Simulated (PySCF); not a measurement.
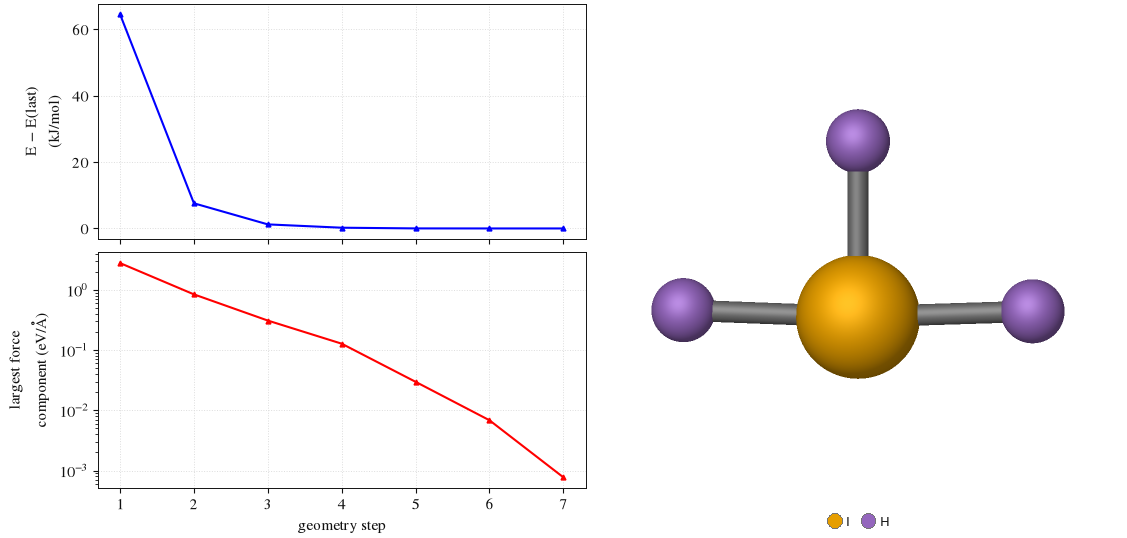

Beside the plot: the molecule at the start.

History of a geometry optimisation. The start has point group C2v, which is kept. A held symmetry can leave a saddle point.

IH3 molecule; RKS-based r2SCAN, I def2-TZVP with ECP28, H def2-TZVP; non-relativistic Hamiltonian with scalar-relativistic core potentials; density fitting (PySCF).

How did it end, and what did it gain?

The optimisation met its thresholds at geometry 7, counting the start as the first. The energy fell by about 65 kJ/mol from the first step to the last. The largest force component goes from about 2.8 eV/Å at the start to 8 × 10⁻⁴ eV/Å at the end.

Run time: the PySCF run behind this (4 atoms in its input) took 4.7 s on 4 threads (processor not recorded).
